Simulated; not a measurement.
# (AlAs)3(BeTe)1 [001] superlattice, started as zinc blende: relaxing the cell for a phonon run

Aim: bring (AlAs)3(BeTe)1 [001] superlattice, started as zinc blende to small forces and stress, as phonons need.

Main program and level: unnamed code; DFT LDA, scalar-relativistic, plane waves, PAW.

The structure was built from a prototype and need not be the compound's stable phase.

## (1) The structure

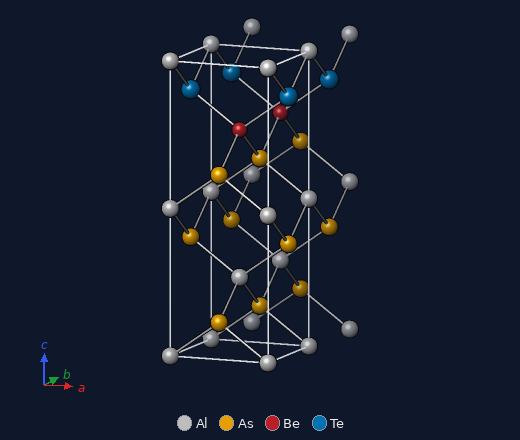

The cell as given, slightly off an axis (aluminium light grey, arsenic orange, beryllium red, tellurium blue). 1×2×1 cells are drawn. Some periodic images of atoms are drawn too.

## (2) A coarse first look

A quick single point on a coarse mesh tells whether the cell has a gap and how far it is from rest, which sets the k mesh and smearing that follow.

input.yaml reads:

```yaml
crystal:
  lattice:
    - [2.82625, 2.82625, 0.0]
    - [-2.82625, 2.82625, 0.0]
    - [0.0, 0.0, 11.305]
  atoms:
    - { symbol: Al, position: [0.0, 0.0, 0.0] }
    - { symbol: Al, position: [0.5, 0.5, 0.25] }
    - { symbol: Al, position: [0.0, 0.0, 0.5] }
    - { symbol: As, position: [0.5, 1.0, 0.125] }
    - { symbol: As, position: [0.0, 0.5, 0.375] }
    - { symbol: As, position: [0.5, 1.0, 0.625] }
    - { symbol: Be, position: [0.5, 0.5, 0.75] }
    - { symbol: Te, position: [0.0, 0.5, 0.875] }
kpoints:
  mp_grid: { grid: [4, 4, 2] }
hamiltonian:
  xc: lda
scf:
  occupations: { method: gaussian, width: 0.1 }
output:
  forces: true
  stress: true
  eigenvalues: true
```

Started as:

```bash
dft run input.yaml --threads 8 --pin off --max-ram 14336MiB --backend cpu --events-out ev --progress --plain --runs-dir out
```

Numbers of over 12 decimals in the logs are rounded to 6 here.

Output:

```text
Engine: dft, x86_64-unknown-linux-gnu
Pseudopotentials: kind: paw
Pseudopotential: Al, paw, valence charge 3, recommended cutoff 420 eV (normal), Al.paw
Pseudopotential: As, paw, valence charge 15, recommended cutoff 420 eV (normal), As.paw
Pseudopotential: Be, paw, valence charge 2, recommended cutoff 420 eV (normal), Be.paw
[...]
k-point 0: bands = [... 32 lower, 5.4575, 6.5080, 6.6318, 6.8619, 7.5339, 8.1316, 8.6249, 8.8203, ... 3 higher]
  k-point 1: bands = [... 32 lower, 5.6542, 5.6734, 6.3663, 6.6598, 7.5937, 8.1650, 8.6895, 9.2205, ... 3 higher]
  k-point 2: bands = [... 32 lower, 5.3980, 5.5151, 5.6273, 6.5328, 8.4770, 9.3603, 9.4439, 10.0013, ... 3 higher]
  k-point 17: bands = [... 32 lower, 4.0694, 4.1936, 4.4002, 4.6238, 8.5199, 8.5506, 9.0095, 9.2975, ... 3 higher]
[key lines of the parts left out:]
SCF converged after 8 iterations
Free energy (F): -22777.419648 eV
Fermi energy:    7.198267 eV
P = ⅓ Tr σ = -0.0454 GPa (-0.454 kbar)
```

The job ended after 1.3 s (8 threads of AMD EPYC 9R45, shared host; peak memory 0.7 GiB).

A gap read on the k-mesh alone can miss the band edges.

Numbers from this step:

- pressure: -0.04544 GPa
- volume per atom: 22.58 Å³
- gap on the k-mesh: 0.6720 eV
- direct gap on mesh: 0.6720 eV

The coarse mesh shows a gap of 0.67 eV and a pressure of 0.0 GPa.

## (3) Coarse relaxation

A rough relaxation comes first, because large forces or stress need no tight tolerances yet.

Edit input.yaml of step 2 so:

```diff
@@ -15,3 +15,3 @@
 kpoints:
-  mp_grid: { grid: [4, 4, 2] }
+  mp_grid: { grid: [6, 6, 2] }
 hamiltonian:
@@ -24 +24,6 @@
   eigenvalues: true
+relax:
+  adjacent_minimum: "off"
+  f_tol: 0.05
+  max_steps: 80
+  cell: { stress_tol: 0.5 }
```

Output:

```text
[...]
Crystal: 8 atoms, lattice volume = 180.602 Å³
Basis set: ecut = 420 eV, 3549 PW (Γ)
Bands: 44, of which v1, the nominal top of the filled ones, is band 36 counted from 1 (35 counted from 0)
Symmetry: 4 space group operations
[...]
k-points: 32 of 72
[...]
- [-2.800470, 2.800470, 0]
    - [0, 0, 11.258464]
  atoms:
    - { symbol: Al, position: [0, 0, 0.0076839] }
    - { symbol: Al, position: [0.5, 0.5, 0.258400] }
    - { symbol: Al, position: [0, 0, 0.508661] }
    - { symbol: As, position: [0.500000, 1.000000, 0.129465] }
    - { symbol: As, position: [0, 0.5, 0.380239] }
    - { symbol: As, position: [0.500000, 1.000000, 0.633080] }
    - { symbol: Be, position: [0.5, 0.5, 0.725930] }
    - { symbol: Te, position: [0, 0.5, 0.856540] }
[key lines of the parts left out:]
SCF converged after 4 iterations
Free energy (F): -22778.234360 eV
Fermi energy:    7.226752 eV
P = ⅓ Tr σ = -0.0453 GPa (-0.453 kbar)
```

Elapsed: 4.9 s, on 8 threads; peak memory 0.81 GiB.

Step by step:

```
step  energy less that of the first step (eV)  largest force component (eV/Å)  pressure (GPa)  volume (Å³)
   1                                   0.0000                          2.4058           -0.14       180.60
   2                                  -0.6382                          0.4165           -0.55       178.78
   3                                  -0.6763                          0.0922            0.04       177.06
   4                                  -0.6782                          0.0161           -0.04       177.33
  5*                                  -0.6775                          0.0161           -0.05       177.33
```

Relaxation steps marked * repeat the geometry before them on a plane-wave basis chosen anew for their cell, so energy and pressure can jump there.

The run keeps the 4 symmetry operations that it works with, so distortions that break them were not tested.

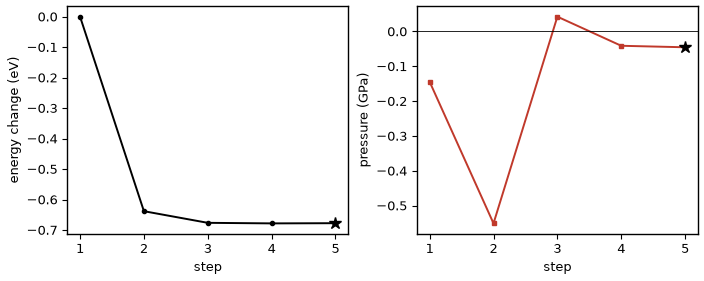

Energy and pressure along the relaxation. Stars mark steps on a basis chosen anew.

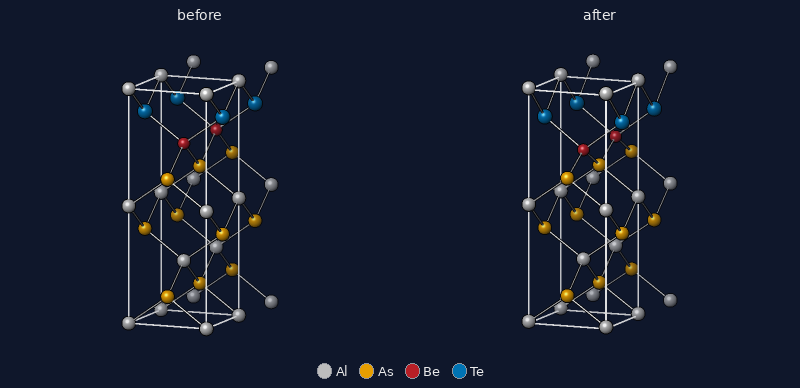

Before and after, at one scale.

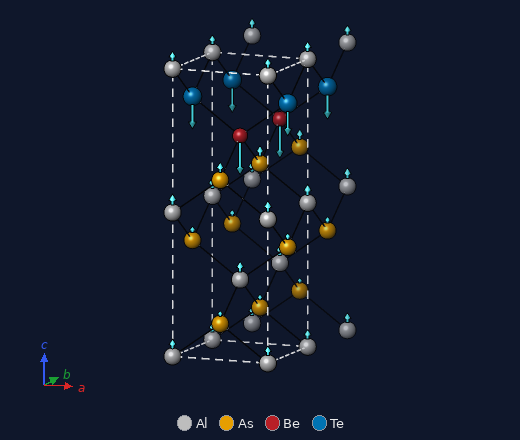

Displacements in the relaxation, exaggerated, measured against the changing cell; the longest in the cell stands for 0.27 Å. 1×2×1 cells are drawn. Some periodic images of atoms are drawn too.

```
conventional cell, symmetrised  before   after  change
                         a (Å)   3.997   3.960  -0.9 %
                         b (Å)   3.997   3.977  -0.5 %
                         c (Å)  11.305  11.258  -0.4 %
              volume (Å³/atom)   22.58   22.17  -1.8 %
```

The atoms that moved most (Å, as changes of fractional coordinates times the final cell):

```
atom     dx     dy      dz  length
 Be7  0.000  0.000  -0.271   0.271
 Te8  0.000  0.000  -0.208   0.208
 Al3  0.000  0.000   0.098   0.098
 Al2  0.000  0.000   0.095   0.095
 As6  0.000  0.000   0.091   0.091
 Al1  0.000  0.000   0.087   0.087
 As5  0.000  0.000   0.059   0.059
 As4  0.000  0.000   0.050   0.050
```

This step gave:

| Item | Value |
| --- | --- |
| pressure | -0.04534 GPa |
| gap on the k-mesh | 0.9724 eV |
| volume per atom | 22.17 Å³ |
| direct gap on mesh | 1.218 eV |

In this step the volume went from 22.58 to 22.17 Å³/atom.

## (4) Bringing the structure to rest

The cell and atoms are relaxed, since residual forces and stress would shift the frequencies.

input.yaml reads:

```yaml
crystal:
  lattice:
    - [2.8121382274, 2.8121382274, 0.0]
    - [-2.8004704953, 2.8004704953, 0.0]
    - [0.0, 0.0, 11.2584643437]
  atoms:
    - { symbol: Al, position: [0.0, 0.0, 0.0076839024] }
    - { symbol: Al, position: [0.5, 0.5, 0.2584004178] }
    - { symbol: Al, position: [0.0, 0.0, 0.5086613755] }
    - { symbol: As, position: [0.5, 1.0, 0.1294654397] }
    - { symbol: As, position: [0.0, 0.5, 0.3802386941] }
    - { symbol: As, position: [0.5, 1.0, 0.6330803002] }
    - { symbol: Be, position: [0.5, 0.5, 0.7259300535] }
    - { symbol: Te, position: [0.0, 0.5, 0.8565398169] }
kpoints:
  mp_grid: { grid: [6, 6, 2] }
hamiltonian:
  xc: lda
scf:
  occupations: { method: gaussian, width: 0.02 }
output:
  forces: true
  stress: true
  eigenvalues: true
relax:
  adjacent_minimum: "off"
  f_tol: 0.005
  max_steps: 80
  cell: { stress_tol: 0.05 }
```

Output:

```text
[...]
Crystal: 8 atoms, lattice volume = 177.328 Å³
Basis set: ecut = 420 eV, 3445 PW (Γ)
Bands: 44, of which v1, the nominal top of the filled ones, is band 36 counted from 1 (35 counted from 0)
[... 1 set-up line as in the run before ...]
[...]
k-points: 32 of 72
[...]
SCF iter   1: F=—  HF=-22778.242477 eV  |F-HF|=—  |Δ(HF+E_count)|=         —  Δρ=4.24e-3  dr2=2.98e-2  ethr=1.77e-3  ⟨swp⟩=8.6  Hψ=6325  notcnv=0  defer=1
[...]
SCF iter   7: F=-22778.234360 eV  HF=-22778.234360 eV  |F-HF|=1.03e-8  |Δ(HF+E_count)|=   7.34e-8  Δρ=5.61e-6  dr2=9.09e-8  ethr=1.39e-10  ⟨swp⟩=9.1  Hψ=6578  notcnv=0
SCF 1 converged in 7 iterations: F = -22778.234360 eV  dr2 = 9.09e-8
[...]
relax step   1: F+E_penalty+E_count = -22778.23435981 eV  Δ(F+E_penalty+E_count) = +0.000e0 eV  max|allowed force component| = 1.615e-2 eV/Å  Δτ_max = 0.0000 Å  P = -0.045 GPa  Ω = 177.328 Å³  (7 SCF iters, dr2 threshold 1.00e-7 eV, accepted)
Crystal: 8 atoms, lattice volume = 177.143 Å³
[...]
SCF iter   5: F=-22778.234437 eV  HF=-22778.234437 eV  |F-HF|=1.57e-8  |Δ(HF+E_count)|=   1.88e-8  Δρ=1.94e-6  dr2=9.47e-9  ethr=3.63e-11  ⟨swp⟩=6.3  Hψ=5848  notcnv=0
SCF 2 converged in 5 iterations: F = -22778.234437 eV  dr2 = 9.47e-9
relax step   2: F+E_penalty+E_count = -22778.23443744 eV  Δ(F+E_penalty+E_count) = -7.763e-5 eV  max|allowed force component| = 1.044e-2 eV/Å  Δτ_max = 0.0036 Å  P = +0.016 GPa  Ω = 177.143 Å³  energy of the carried Pulay correction = +3.875e-5 eV  (5 SCF iters, dr2 threshold 2.61e-8 eV, accepted)
Crystal: 8 atoms, lattice volume = 177.197 Å³
[...]
SCF iter   5: F=-22778.234456 eV  HF=-22778.234456 eV  |F-HF|=2.36e-9  |Δ(HF+E_count)|=   2.50e-9  Δρ=8.03e-7  dr2=1.62e-9  ethr=9.47e-12  ⟨swp⟩=5.7  Hψ=5231  notcnv=0
SCF 3 converged in 5 iterations: F = -22778.234456 eV  dr2 = 1.62e-9
relax step   3: F+E_penalty+E_count = -22778.23445636 eV  Δ(F+E_penalty+E_count) = -1.892e-5 eV  max|allowed force component| = 3.128e-3 eV/Å  Δτ_max = 0.0016 Å  P = -0.000 GPa  Ω = 177.197 Å³  energy of the carried Pulay correction = +2.750e-5 eV  (5 SCF iters, dr2 threshold 6.82e-9 eV, accepted)
[...]
SCF iter   4: F=-22778.234432 eV  HF=-22778.234432 eV  |F-HF|=4.37e-11  |Δ(HF+E_count)|=  8.73e-11  Δρ=1.38e-7  dr2=6.56e-11  ethr=1.00e-12  ⟨swp⟩=4.1  Hψ=5978  notcnv=0
SCF 4 converged in 4 iterations: F = -22778.234432 eV  dr2 = 6.56e-11
relax step   4: F+E_penalty+E_count = -22778.23443159 eV  Δ(F+E_penalty+E_count) = +2.476e-5 eV  max|allowed force component| = 3.127e-3 eV/Å  Δτ_max = 0.0000 Å  P = -0.001 GPa  Ω = 177.197 Å³  stress off target by 7.55e-3 GPa  SCF on the basis re-selected at this cell (its energy is not comparable with the rows above)  (4 SCF iters)
[...]
SCF converged after 4 iterations
Free energy (F): -22778.234432 eV
[...]
Internal energy: -22778.234432 eV  (E = F + TS)
E sigma→0 (E₀):  -22778.234432 eV
Fermi energy:    7.234295 eV
[...]
--- Forces (eV/Å), atoms counted from 1 ---
  atom   1  Al    -0.00000000     0.00000000    -0.00167798
  atom   2  Al    -0.00000000     0.00000000    -0.00101222
  atom   3  Al    -0.00000000     0.00000000    -0.00078150
  atom   4  As     0.00000000    -0.00000000     0.00101797
  atom   5  As     0.00000000    -0.00000000     0.00116002
  atom   6  As     0.00000000    -0.00000000     0.00240888
  atom   7  Be    -0.00000000     0.00000000    -0.00312881
  atom   8  Te     0.00000000    -0.00000000     0.00200068
  max |Σ_I F_I| component: 1.30e-5 eV/Å
--- Stress (GPa, compression-positive) ---
       -0.000505       0.007045       0.000000
        0.007045      -0.000505       0.000000
        0.000000       0.000000      -0.000639
  P = ⅓ Tr σ = -0.0005 GPa (-0.005 kbar)
--- Band table (eV; the first three rows and the last of 32) ---
  k-point 0: bands = [... 32 lower, 5.3878, 6.6667, 6.7234, 6.7485, 7.9660, 8.6672, 8.9853, 9.0784, ... 4 higher]
  k-point 1: bands = [... 32 lower, 5.8004, 5.9895, 6.2576, 6.4098, 8.1460, 8.4550, 9.1460, 9.3888, ... 4 higher]
  k-point 2: bands = [... 32 lower, 5.3936, 5.4147, 6.2632, 6.6708, 8.4074, 9.4212, 9.7359, 9.9928, ... 4 higher]
  k-point 31: bands = [... 32 lower, 4.0965, 4.1044, 4.1666, 4.5965, 8.4725, 8.9752, 9.2406, 9.3442, ... 4 higher]
--- Relaxed structure (3 steps of the walk, 3 accepted, 1 SCFs on fresh bases) ---
[...]
cell:  # Å, volume = 177.1966 Å³
    - [2.812310, 2.812310, 0]
    - [-2.798783, 2.798783, 0]
    - [0, 0, 11.256231]
  atoms:
    - { symbol: Al, position: [0, 0, 0.00757155] }
    - { symbol: Al, position: [0.5, 0.500000, 0.258363] }
    - { symbol: Al, position: [0, 0, 0.508743] }
    - { symbol: As, position: [0.5, 1.000000, 0.129416] }
    - { symbol: As, position: [0, 0.5, 0.380245] }
    - { symbol: As, position: [0.5, 1.000000, 0.633239] }
    - { symbol: Be, position: [0.5, 0.500000, 0.726060] }
    - { symbol: Te, position: [0, 0.5, 0.856362] }
```

The job ended after 4.4 s (8 threads; peak memory 0.79 GiB).

Little changed from the start: no atom moved by 0.005 Å and no cell edge by 0.1 %.

This step gave:

- pressure: -5.50e-4 GPa
- gap on the k-mesh: 0.9716 eV
- volume per atom: 22.15 Å³

In this step the volume went from 22.17 to 22.15 Å³/atom.

## (5) Relaxing to small forces for the phonons

Phonons need a cell at rest on their own settings, so the relaxation is repeated with tight tolerances on forces and stress on the k mesh and occupations of the first response run.

input.yaml reads:

```yaml
crystal:
  lattice:
    - [2.8123098597, 2.8123098597, 0.0]
    - [-2.7987826416, 2.7987826416, 0.0]
    - [0.0, 0.0, 11.2562314142]
  atoms:
    - { symbol: Al, position: [0.0, 0.0, 0.0075715453] }
    - { symbol: Al, position: [0.5, 0.5, 0.258362648] }
    - { symbol: Al, position: [0.0, 0.0, 0.5087432345] }
    - { symbol: As, position: [0.5, 1.0, 0.1294163873] }
    - { symbol: As, position: [0.0, 0.5, 0.3802446396] }
    - { symbol: As, position: [0.5, 1.0, 0.6332391508] }
    - { symbol: Be, position: [0.5, 0.5, 0.7260604576] }
    - { symbol: Te, position: [0.0, 0.5, 0.856361937] }
kpoints:
  mp_grid: { grid: [8, 8, 2] }
hamiltonian:
  xc: lda
scf:
  occupations: { method: fixed }
output:
  forces: true
  stress: true
  eigenvalues: true
relax:
  adjacent_minimum: "off"
  f_tol: 0.001
  max_steps: 60
  cell: { stress_tol: 0.01 }
```

Output:

```text
[...]
Crystal: 8 atoms, lattice volume = 177.197 Å³
Basis set: ecut = 420 eV, 3445 PW (Γ)
Bands: 44, of which v1, the nominal top of the filled ones, is band 36 counted from 1 (35 counted from 0)
[... 1 set-up line as in the run before ...]
[...]
k-points: 50 of 128
[...]
- [-2.796833, 2.796833, 0]
    - [0, 0, 11.269853]
  atoms:
    - { symbol: Al, position: [0, 0, 0.00753565] }
    - { symbol: Al, position: [0.500000, 0.5, 0.258348] }
    - { symbol: Al, position: [0, 0, 0.508756] }
    - { symbol: As, position: [0.5, 1.000000, 0.129393] }
    - { symbol: As, position: [0, 0.5, 0.380255] }
    - { symbol: As, position: [0.5, 1.000000, 0.633264] }
    - { symbol: Be, position: [0.500000, 0.5, 0.726061] }
    - { symbol: Te, position: [0, 0.5, 0.856388] }
[key lines of the parts left out:]
SCF converged after 5 iterations
Free energy (F): -22778.248300 eV
Fermi energy:    6.743602 eV
P = ⅓ Tr σ = -0.0002 GPa (-0.002 kbar)
```

Wall time 7.7 s (8 threads); peak memory 0.89 GiB; 52 s of CPU time.

Relaxation path:

```
step  energy less that of the first step (eV)  largest force component (eV/Å)  pressure (GPa)  volume (Å³)
   1                                   0.0000                          0.0037           -0.01       177.20
   2                                  -0.0001                          0.0037            0.00       177.17
   3                                  -0.0001                          0.0014            0.00       177.17
   4                                  -0.0001                          0.0005            0.00       177.17
  5*                                  -0.0001                          0.0005            0.00       177.17
```

Relaxation steps marked * repeat the geometry before them on a plane-wave basis chosen anew for their cell, so energy and pressure can jump there.

Forces are held to the 4 operations that the run works with; a distortion that breaks them can't arise in this run.

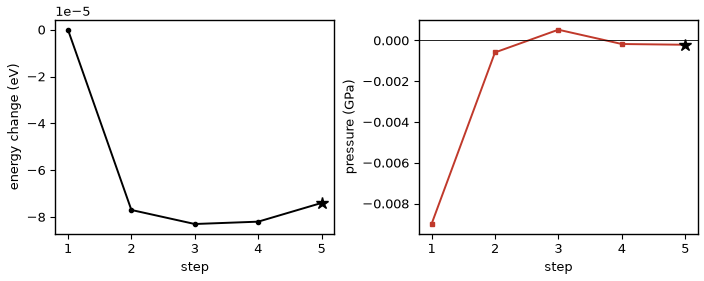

Energy and pressure along the relaxation. Stars mark steps on a basis chosen anew.

```
conventional cell, symmetrised  before   after  change
                         a (Å)   3.958   3.955  -0.1 %
                         b (Å)   3.977   3.975  -0.1 %
                         c (Å)  11.256  11.270  +0.1 %
              volume (Å³/atom)   22.15   22.15  -0.0 %
```

Final coordinates:

```
Al As Be Te
1.0
     2.81049    2.81049    0.00000
    -2.79683    2.79683    0.00000
     0.00000    0.00000   11.26985
Al As Be Te
3 3 1 1
Direct
  0.00000 0.00000 0.00754
  0.50000 0.50000 0.25835
  0.00000 0.00000 0.50876
  0.50000 0.00000 0.12939
  0.00000 0.50000 0.38025
  0.50000 0.00000 0.63326
  0.50000 0.50000 0.72606
  0.00000 0.50000 0.85639
```

This step gave:

* pressure: -2.09e-4 GPa
* gap on the k-mesh: 0.9748 eV
* direct gap on mesh: 1.230 eV

The largest force component left is 0.52 meV/Å and the pressure is 0.000 GPa, within the tolerances set. The cell now holds 22.15 Å³/atom.

## (6) Outcome

```json
{
  "space group after relaxation (within 0.01 Å)": "Pmm2",
  "lattice constant a": "3.955 Å",
  "lattice constant b": "3.975 Å",
  "lattice constant c": "11.270 Å",
  "volume per atom": "22.1 Å³",
  "gap on the k-mesh": "0.975 eV"
}
```

In words: The largest force component left is 0.52 meV/Å and the pressure is 0.000 GPa, within the tolerances set. The cell now holds 22.15 Å³/atom. The relaxation keeps the symmetry of its start, so it says nothing on stability against lower symmetry. Spin-orbit coupling is left out, which can matter for the heavy elements here. The starting cell was built on a prototype and not taken from a measurement, so the phase need not exist.

[Logs are printed without paths, hosts, clocks, repeated set-up lines and the standing remarks that a program may print on its own settings, such as how far it seeks lower states.]

[Hosts, paths, dates, database ids (printed as entryN), source tags and the programs' standing remarks are cut or masked in the printed files.]
